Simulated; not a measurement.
# Ir2Ru3: a closer look at a trial structure

The task, for Ir2Ru3: get its elastic tensor and repeat the electronic structure at other levels of theory.

Method: DFT PBE, scalar-relativistic, plane waves, PAW, unless a step names another level.

1 further run of the same task is left out (set aside as unsound or not needed). Runs told in other sessions of the task aren't counted.

## 1. Starting point

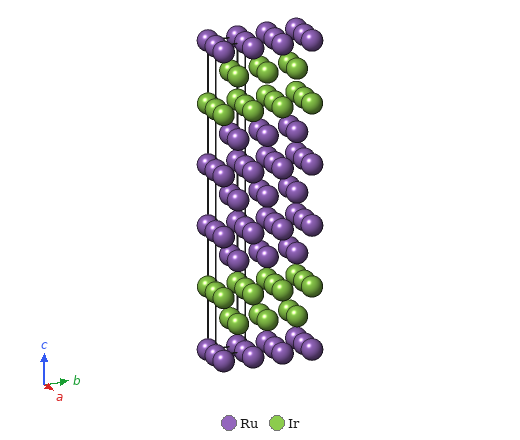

Start, viewed slightly off an axis; ruthenium purple, iridium green. 2×3×1 cells are drawn. Atoms on the faces are drawn again on the opposite ones.

As a file:

```cif
data_structure
_symmetry_space_group_name_H-M 'P-6m2'
_symmetry_Int_Tables_number 187
_cell_length_a 2.7338
_cell_length_b 2.7338
_cell_length_c 21.7429
_cell_angle_alpha 90.000
_cell_angle_beta 90.000
_cell_angle_gamma 120.000
_cell_volume 140.73
loop_
_atom_site_label
_atom_site_type_symbol
_atom_site_symmetry_multiplicity
_atom_site_Wyckoff_symbol
_atom_site_fract_x
_atom_site_fract_y
_atom_site_fract_z
_atom_site_occupancy
Ru1 Ru 2 g 0.00000 0.00000 0.59876 1
Ru2 Ru 1 a 0.00000 0.00000 0.00000 1
Ru3 Ru 2 h 0.33333 0.66667 0.69622 1
Ru4 Ru 1 d 0.33333 0.66667 0.50000 1
Ir1 Ir 2 g 0.00000 0.00000 0.79622 1
Ir2 Ir 2 h 0.33333 0.66667 0.90062 1
```

It is the end of an earlier relaxation with the same method, from a generated guess; it needn't be the stable form of this composition. At a tolerance of 0.05 Å it has space group P-6m2 (No. 187); it has 14.07 Å³/atom, an uncorrected energy of -0.01 eV/atom over the elements and, on its mesh, gap none (metal).

## 2. Strained cells: the elastic tensor

input.yaml reads:

```yaml
crystal:
  lattice:
    - [2.7354727578, -2.89e-08, 0.0]
    - [-1.3677363539, 2.368988914, 0.0]
    - [0.0, 0.0, 21.7589533893]
  atoms:
    - { symbol: Ru, position: [0.0, 0.0, 0.5987187525] }
    - { symbol: Ru, position: [0.0, 0.0, 0.0] }
    - { symbol: Ru, position: [0.0, 0.0, 0.4012812475] }
    - { symbol: Ru, position: [0.3333333333, 0.6666666667, 0.6962006742] }
    - { symbol: Ru, position: [0.3333333333, 0.6666666667, 0.3037993258] }
    - { symbol: Ru, position: [0.3333333333, 0.6666666667, 0.5] }
    - { symbol: Ir, position: [0.0, 0.0, 0.7962757384] }
    - { symbol: Ir, position: [0.0, 0.0, 0.2037242616] }
    - { symbol: Ir, position: [0.3333333333, 0.6666666667, 0.9006055298] }
    - { symbol: Ir, position: [0.3333333333, 0.6666666667, 0.0993944702] }
basis:
  ecutwfc: 420
kpoints:
  mp_grid: { grid: [18, 18, 2] }
hamiltonian:
  xc: pbe
scf:
  occupations: { method: fermi_dirac, width: 0.15 }
output:
  forces: true
  stress: true
  eigenvalues: true
elastic:
  mode: relaxed_ion
  amplitude: 0.005
  stencil: two_point
```

The run is started by

```
dft run input.yaml --threads 4 --pin off --max-ram 8192MiB --backend cpu --events-out ev --progress --plain --runs-dir out
```

Standard output:

```text
Warning: RAYON_NUM_THREADS=4 ignored (pool sized by the plan → 4); use --threads N
band count auto-derived: 104 (N_el = 164.0; filled up to band 82; 99 by the electrons, moments and atoms)
Engine: dft, aarch64-unknown-linux-gnu
Pseudopotentials: kind: paw
Pseudopotential: Ru, paw, valence charge 16, recommended cutoff 420 eV (normal), Ru.paw
Pseudopotential: Ir, paw, valence charge 17, recommended cutoff 420 eV (normal), Ir.paw
Functional definition: PBE
  parameter kappa = 0.804
  parameter beta = 0.06672455060314922
  exchange = pbe_x(kappa = kappa, mu = beta*pi^2/3)
  correlation = pbe_c(beta = beta)
Crystal: 10 atoms, lattice volume = 141.005 Å³
Basis set: ecut = 420 eV, 2791 PW (Γ), exchange–correlation on 40×40×300 points (8 copies of the dense FFT grid, shifted against one another)
Bands: 104, of which v1, the nominal top of the filled ones, is band 82 counted from 1 (81 counted from 0)
Symmetry: 12 space group operations
Space group: P-6m2 (ITA 187), of the structure as read, at distance tolerance 5.2e-5 Å
k-points: 74 of 648 (time reversal used)
Non-local potential: Ru, projectors of the file, l = 0: 3, l = 1: 2, l = 2: 2, l = 3: 1
Non-local potential: Ir, projectors of the file, l = 0: 3, l = 1: 2, l = 2: 2, l = 3: 1
PAW form: soft (Blöchl's): semilocal exchange-correlation on the pseudo side does not see the compensation charge
PAW one-centre angular grid: Ru, 590 points (default); XC on 64 Gauss nodes
PAW one-centre angular grid: Ir, 590 points (default); XC on 64 Gauss nodes
Initial density: superposition of atomic densities (neutral atoms: chi_scale 0, normalization atom), corrected by the library's trained network
Initial wavefunctions: pseudopotential atomic-orbital guess
Functional: x = pbe(κ = 0.804, μ = 0.2195149727645171), c = pbe(β = 0.06672455060314922)
SCF iter   1: F=—  HF=-83013.809830 eV  |F-HF|=—  |Δ(HF+E_count)|=         —  Δρ=9.02e-3  dr2=1.04e0  ethr=1.77e-3  ⟨swp⟩=5.2  Hψ=24540  notcnv=0  defer=123
preconditioner: auto → Kerker (q_TF=auto, 2.798 Å⁻¹)  [metal: Δε(μ)=0.008 eV  Ē_g=7.237 eV  σ=0.150 eV  W_gap=0.01  n_scr=60 (ndim 8)  ℏωp=28.7 eV  f_vac=0.000  D(μ)=9.22/eV (n_scr^D=112)]
SCF iter   2: F=—  HF=-83013.821284 eV  |F-HF|=—  |Δ(HF+E_count)|=   1.15e-2  Δρ=5.18e-3  dr2=4.01e-1  ethr=6.35e-4  ⟨swp⟩=1.1  Hψ=8884  notcnv=0  defer=119
SCF iter   3: F=—  HF=-83013.823844 eV  |F-HF|=—  |Δ(HF+E_count)|=   2.56e-3  Δρ=5.97e-4  dr2=8.83e-3  ethr=2.45e-4  ⟨swp⟩=1.0  Hψ=7484  notcnv=0  defer=119
SCF iter   4: F=—  HF=-83013.823591 eV  |F-HF|=—  |Δ(HF+E_count)|=   2.53e-4  Δρ=2.25e-4  dr2=2.00e-3  ethr=5.38e-6  ⟨swp⟩=1.0  Hψ=7484  notcnv=0  defer=119
SCF iter   5: F=—  HF=-83013.823567 eV  |F-HF|=—  |Δ(HF+E_count)|=   2.46e-5  Δρ=9.71e-5  dr2=1.24e-5  ethr=1.22e-6  ⟨swp⟩=1.0  Hψ=7484  notcnv=0  defer=119
SCF iter   6: F=—  HF=-83013.823581 eV  |F-HF|=—  |Δ(HF+E_count)|=   1.38e-5  Δρ=2.35e-5  dr2=6.25e-6  ethr=7.56e-9  ⟨swp⟩=2.0  Hψ=13306  notcnv=0  defer=119
SCF iter   7: F=—  HF=-83013.823580 eV  |F-HF|=—  |Δ(HF+E_count)|=   5.04e-8  Δρ=5.11e-6  dr2=1.89e-7  ethr=3.81e-9  ⟨swp⟩=1.0  Hψ=7484  notcnv=0  defer=119
SCF iter   8: F=—  HF=-83013.823580 eV  |F-HF|=—  |Δ(HF+E_count)|=   7.06e-9  Δρ=1.14e-6  dr2=2.63e-8  ethr=1.15e-10  ⟨swp⟩=1.1  Hψ=7530  notcnv=0  defer=119
SCF iter   9: F=—  HF=-83013.823580 eV  |F-HF|=—  |Δ(HF+E_count)|=  2.18e-10  Δρ=3.01e-7  dr2=2.05e-9  ethr=1.60e-11  ⟨swp⟩=1.0  Hψ=7484  notcnv=0  defer=119
SCF iter  10: F=—  HF=-83013.823580 eV  |F-HF|=—  |Δ(HF+E_count)|=  1.46e-11  Δρ=9.17e-8  dr2=5.73e-11  ethr=1.25e-12  ⟨swp⟩=1.0  Hψ=7487  notcnv=0  defer=119
SCF iter  11: F=—  HF=-83013.823580 eV  |F-HF|=—  |Δ(HF+E_count)|=    0.00e0  Δρ=2.53e-8  dr2=6.66e-12  ethr=3.49e-14 (applied; sched 1.00e-12)  ⟨swp⟩=2.0  Hψ=10287  notcnv=0  defer=169
SCF iter  12: F=—  HF=-83013.823580 eV  |F-HF|=—  |Δ(HF+E_count)|=    0.00e0  Δρ=7.24e-9  dr2=3.99e-13  ethr=4.06e-15 (applied; sched 1.00e-12)  ⟨swp⟩=1.5  Hψ=7654  notcnv=0  defer=212
SCF iter  13: F=-83013.823580 eV  HF=-83013.823580 eV  |F-HF|=0.00e0  |Δ(HF+E_count)|=    0.00e0  Δρ=1.98e-9  dr2=4.62e-14  ethr=1.00e-12  ⟨swp⟩=8.0  Hψ=23543  notcnv=0
SCF 1 converged in 13 iterations: F = -83013.823580 eV  dr2 = 4.62e-14
Crystal: 10 atoms, lattice volume = 140.300 Å³
Basis set: ecut = 420 eV, 2751 PW (Γ), exchange–correlation on 40×40×300 points (8 copies of the dense FFT grid, shifted against one another)
Symmetry: 2 space group operations
k-points: 328 of 648 (time reversal used)
Initial density: handed on by an earlier stage of this run
Initial wavefunctions: pseudopotential atomic-orbital guess (no wavefunctions were taken with the density)
iter 1 solved again at ethr=1.92e-4 eV; its pass at ethr=3.10e-3 eV (dr2=3.15e-1 eV) is discarded
SCF iter   1: F=—  HF=-83013.940368 eV  |F-HF|=—  |Δ(HF+E_count)|=         —  Δρ=1.80e-2  dr2=3.21e-1  ethr=1.92e-4  ⟨swp⟩=1.8  Hψ=144844  notcnv=0
preconditioner: auto → Kerker (q_TF=auto, 2.800 Å⁻¹)  [metal: Δε(μ)=0.002 eV  Ē_g=7.303 eV  σ=0.150 eV  W_gap=0.00  n_scr=60 (ndim 8)  ℏωp=28.7 eV  f_vac=0.000  D(μ)=9.06/eV (n_scr^D=112)]
SCF iter   2: F=—  HF=-83013.838203 eV  |F-HF|=—  |Δ(HF+E_count)|=   1.02e-1  Δρ=7.60e-3  dr2=6.20e-2  ethr=1.92e-4  ⟨swp⟩=2.0  Hψ=52129  notcnv=0
SCF iter   3: F=—  HF=-83013.816923 eV  |F-HF|=—  |Δ(HF+E_count)|=   2.13e-2  Δρ=1.18e-3  dr2=1.14e-3  ethr=3.78e-5  ⟨swp⟩=3.0  Hψ=71118  notcnv=0
SCF iter   4: F=—  HF=-83013.817058 eV  |F-HF|=—  |Δ(HF+E_count)|=   1.35e-4  Δρ=1.83e-4  dr2=8.67e-5  ethr=6.94e-7  ⟨swp⟩=2.4  Hψ=61983  notcnv=0
SCF iter   5: F=—  HF=-83013.817062 eV  |F-HF|=—  |Δ(HF+E_count)|=   4.24e-6  Δρ=3.31e-5  dr2=2.01e-6  ethr=5.29e-8  ⟨swp⟩=1.0  Hψ=34647  notcnv=0
SCF iter   6: F=—  HF=-83013.817062 eV  |F-HF|=—  |Δ(HF+E_count)|=   8.40e-7  Δρ=6.88e-6  dr2=8.32e-7  ethr=1.22e-9  ⟨swp⟩=2.3  Hψ=50519  notcnv=0
SCF iter   7: F=—  HF=-83013.817062 eV  |F-HF|=—  |Δ(HF+E_count)|=   4.66e-9  Δρ=2.20e-6  dr2=1.39e-7  ethr=5.07e-10  ⟨swp⟩=1.0  Hψ=34112  notcnv=0
SCF iter   8: F=—  HF=-83013.817062 eV  |F-HF|=—  |Δ(HF+E_count)|=   2.43e-9  Δρ=7.25e-7  dr2=1.22e-8  ethr=8.48e-11  ⟨swp⟩=1.0  Hψ=34112  notcnv=0
SCF iter   9: F=—  HF=-83013.817062 eV  |F-HF|=—  |Δ(HF+E_count)|=  1.75e-10  Δρ=1.87e-7  dr2=1.55e-10  ethr=7.46e-12  ⟨swp⟩=1.2  Hψ=34232  notcnv=0
SCF iter  10: F=—  HF=-83013.817062 eV  |F-HF|=—  |Δ(HF+E_count)|=  1.46e-11  Δρ=4.03e-8  dr2=7.16e-12  ethr=9.46e-14 (applied; sched 1.00e-12)  ⟨swp⟩=2.0  Hψ=49024  notcnv=0
SCF iter  11: F=—  HF=-83013.817062 eV  |F-HF|=—  |Δ(HF+E_count)|=    0.00e0  Δρ=1.08e-8  dr2=3.03e-13  ethr=4.37e-15 (applied; sched 1.00e-12)  ⟨swp⟩=1.7  Hψ=43099  notcnv=0
SCF iter  12: F=-83013.817062 eV  HF=-83013.817062 eV  |F-HF|=2.91e-11  |Δ(HF+E_count)|=  1.46e-11  Δρ=2.59e-9  dr2=2.96e-14  ethr=1.00e-12  ⟨swp⟩=3.6  Hψ=91010  notcnv=0
SCF 2 converged in 12 iterations: F = -83013.817062 eV  dr2 = 2.96e-14
relax step   1: F+E_penalty+E_count = -83013.81706165 eV  Δ(F+E_penalty+E_count) = +0.000e0 eV  max|allowed force component| = 1.193e-2 eV/Å  Δτ_max = 0.0000 Å  (12 SCF iters, accepted)
[... 14 lines left out ...]
relax step   2: F+E_penalty+E_count = -83013.81708055 eV  Δ(F+E_penalty+E_count) = -1.890e-5 eV  max|allowed force component| = 8.432e-3 eV/Å  Δτ_max = 0.0025 Å  (10 SCF iters, accepted)
[... 12 lines left out ...]
relax step   3: F+E_penalty+E_count = -83013.81710349 eV  Δ(F+E_penalty+E_count) = -2.294e-5 eV  max|allowed force component| = 3.126e-4 eV/Å  Δτ_max = 0.0011 Å  (10 SCF iters, accepted)
[... 17 lines left out ...]
relax step   4: F+E_penalty+E_count = -83013.81710348 eV  Δ(F+E_penalty+E_count) = +2.270e-9 eV  max|allowed force component| = 3.875e-4 eV/Å  Δτ_max = 0.0001 Å  (12 SCF iters, rejected (line search))
[... 16 lines left out ...]
relax step   5: F+E_penalty+E_count = -83013.81710350 eV  Δ(F+E_penalty+E_count) = -1.612e-8 eV  max|allowed force component| = 3.475e-6 eV/Å  Δτ_max = 0.0000 Å  (11 SCF iters, accepted)
[... 35 lines left out ...]
relax step   1: F+E_penalty+E_count = -83013.81726258 eV  Δ(F+E_penalty+E_count) = +0.000e0 eV  max|allowed force component| = 1.132e-2 eV/Å  Δτ_max = 0.0000 Å  (13 SCF iters, accepted)
iter 1 solved again at ethr=2.46e-8 eV; its pass at ethr=3.10e-3 eV (dr2=4.03e-5 eV) is discarded
SCF iter   1: F=—  HF=-83013.817291 eV  |F-HF|=—  |Δ(HF+E_count)|=         —  Δρ=1.51e-4  dr2=4.11e-5  ethr=2.46e-8  ⟨swp⟩=1.9  Hψ=101583  notcnv=0
preconditioner: auto → Kerker (q_TF=auto, 2.796 Å⁻¹)  [metal: Δε(μ)=0.001 eV  Ē_g=7.193 eV  σ=0.150 eV  W_gap=0.00  n_scr=60 (ndim 8)  ℏωp=28.6 eV  f_vac=0.000  D(μ)=9.38/eV (n_scr^D=112)]
SCF iter   2: F=—  HF=-83013.817301 eV  |F-HF|=—  |Δ(HF+E_count)|=   9.50e-6  Δρ=9.00e-5  dr2=1.48e-5  ethr=2.46e-8  ⟨swp⟩=1.0  Hψ=33197  notcnv=0
SCF iter   3: F=—  HF=-83013.817299 eV  |F-HF|=—  |Δ(HF+E_count)|=   1.98e-6  Δρ=1.52e-5  dr2=3.98e-7  ethr=9.04e-9  ⟨swp⟩=2.0  Hψ=47215  notcnv=0
SCF iter   4: F=—  HF=-83013.817301 eV  |F-HF|=—  |Δ(HF+E_count)|=   1.95e-6  Δρ=2.19e-6  dr2=8.44e-8  ethr=2.42e-10  ⟨swp⟩=1.1  Hψ=33291  notcnv=0
SCF iter   5: F=—  HF=-83013.817301 eV  |F-HF|=—  |Δ(HF+E_count)|=   1.85e-9  Δρ=1.16e-6  dr2=1.96e-8  ethr=5.15e-11  ⟨swp⟩=1.0  Hψ=33197  notcnv=0
SCF iter   6: F=—  HF=-83013.817301 eV  |F-HF|=—  |Δ(HF+E_count)|=  5.68e-10  Δρ=4.86e-7  dr2=5.02e-10  ethr=1.20e-11  ⟨swp⟩=1.0  Hψ=33197  notcnv=0
SCF iter   7: F=—  HF=-83013.817301 eV  |F-HF|=—  |Δ(HF+E_count)|=  1.46e-11  Δρ=5.48e-8  dr2=6.44e-12  ethr=3.06e-13 (applied; sched 1.00e-12)  ⟨swp⟩=2.5  Hψ=52874  notcnv=0
SCF iter   8: F=—  HF=-83013.817301 eV  |F-HF|=—  |Δ(HF+E_count)|=    0.00e0  Δρ=1.65e-8  dr2=1.51e-12  ethr=3.92e-15 (applied; sched 1.00e-12)  ⟨swp⟩=2.2  Hψ=53357  notcnv=0  defer=915
Step cancelled. What follows is not a result of the run: it is the report of the last solve that finished, which converged after 13 SCF iterations.
Free energy (F): -83013.817263 eV
Harris-Foulkes:  -83013.817263 eV  (|F-HF|=2.91e-11)
Internal energy: -83013.109362 eV  (E = F + TS)
E sigma→0 (E₀):  -83013.463312 eV
Entropy (-TS):   -0.707900 eV (-70.790 meV/atom)
Fermi energy:    23.766051 eV
--- Per-component energies (eV) ---
  E_band       = -762.538067
  E_kinetic    = 5569.033513
  E_local      = -12108.360717  (includes V_loc(G=0)·N_el)
  E_nonlocal   = 2348.074553
  E_hartree    = 4158.823206
  E_xc         = -2213.015294
  E_vxc        = -2632.878847  (∫ρ·V_xc dr)
  E_paw        = -57657.086572  (= ΣΔE_a)
  E_vpaw       = -2256.052122  (= ΣTr[D̂ρ^β])
  E_aug_tail   = -0.000858  (compensation charges beyond the density's cutoff)
  E_ewald      = -23110.577193
  E_smearing   = -0.707900  (= −TS)
  E_closure    = 0.000000  (closes the sum)
  Σ components = -83013.817263   (vs F -83013.817263, Δ=0.00e0)
--- Forces (eV/Å), atoms counted from 1 ---
  atom   1  Ru    -0.00000000    -0.01132433     0.00212294
  atom   2  Ru    -0.00000000    -0.01025362     0.00000000
  atom   3  Ru    -0.00000000    -0.01132433    -0.00212294
  atom   4  Ru     0.00000000     0.01049366     0.00348576
  atom   5  Ru     0.00000000     0.01049366    -0.00348576
  atom   6  Ru     0.00000000     0.01098562     0.00000000
  atom   7  Ir    -0.00000000    -0.00573838     0.00092471
  atom   8  Ir    -0.00000000    -0.00573838    -0.00092471
  atom   9  Ir     0.00000000     0.00620305     0.00275544
  atom  10  Ir     0.00000000     0.00620305    -0.00275544
  max |Σ_I F_I| component: 3.35e-10 eV/Å
End of that report.
Error: SIGTERM received: cancelled by the caller after 8 completed SCF iterations
```

Run time: 19 min. Hardware: 4 threads of Arm Neoverse V2, shared host.

Time ran out before the run ended; nothing from it is used below.

[end of part 1 of 2]
